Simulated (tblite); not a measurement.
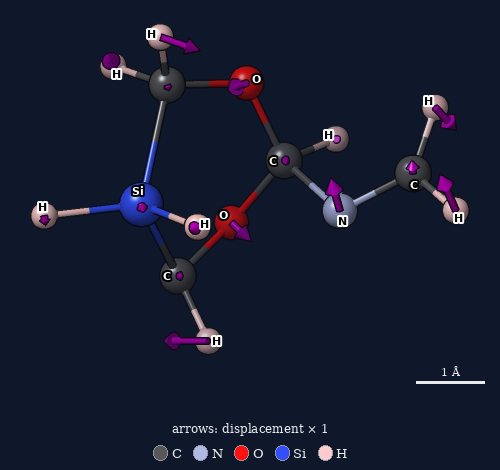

This is a relaxation of C4H8NO2Si (multiplicity 2). The starting structure is drawn; purple arrows show the displacements, at their true length. The two geometries are superimposed by the best rigid fit.

The picture is a ball-and-stick view, seen face on.

The calculation used tblite 0.8.0, GFN2-xTB geometry optimisation, gas phase. 

**Atoms of which element are displaced furthest, and by how much?**

Hydrogen: up to 0.93 Å, against 0.58 Å for nitrogen.

**What did the optimiser do to the structure, and how much energy did it gain?**

An H atom moves most after the best rigid fit: 0.93 Å. Largest moves by element: H 0.93 Å, N 0.58 Å, O 0.55 Å, C 0.22 Å, Si 0.16 Å. Some distances before and after: C–Si 2.731 → 2.904 Å, C–O 1.360 → 1.438 Å, C–Si 1.870 → 1.917 Å, C–H 1.135 → 1.090 Å. Bond angles that change, for instance: Si–C–H 112.3° → 129.1°, O–C–Si 107.1° → 120.4°, N–C–H 101.9° → 113.5°. Among other motions, torsion angles change about C–N by about 40°. After 95 geometry steps the energy has fallen by 27.5 kcal/mol. The run took 0.7 s on 1 thread of Arm Neoverse V1, on a shared host.
